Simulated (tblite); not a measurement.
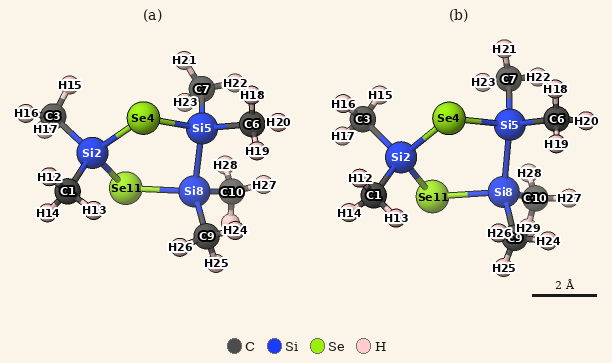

The structure of C6H18Se2Si3 before (left) and after (right) a relaxation, at one scale.

A ball-and-stick model, seen at a tilt.

Computed with GFN2-xTB geometry optimisation, gas phase in tblite 0.8.0. 

Describe what moved and what it gained.

The largest move after the best rigid fit is that of H23, 0.74 Å. Largest moves by element: H 0.74 Å, C 0.35 Å, Se 0.27 Å, Si 0.18 Å. Near-neighbour distances that change, for instance: Si5–Si8 2.237 → 2.363 Å, Si8–Se11 2.260 → 2.346 Å, Se4–Si5 2.267 → 2.349 Å, Si8–C9 1.852 → 1.911 Å. Bond angles that change, for instance: C7–Si5–Si8 105.4° → 114.0°, Si5–Si8–C10 106.0° → 114.3°, Se4–Si5–C6 113.6° → 105.9°. Among other motions, torsion angles change about Si8–C9 by about 35°, Si2–C3 by about 25°, Si5–C7 by about 25°. After 141 geometry steps the energy has fallen by 0.883 eV. Cost: 3.1 s on 1 thread of Arm Neoverse V1, with other jobs on the host.
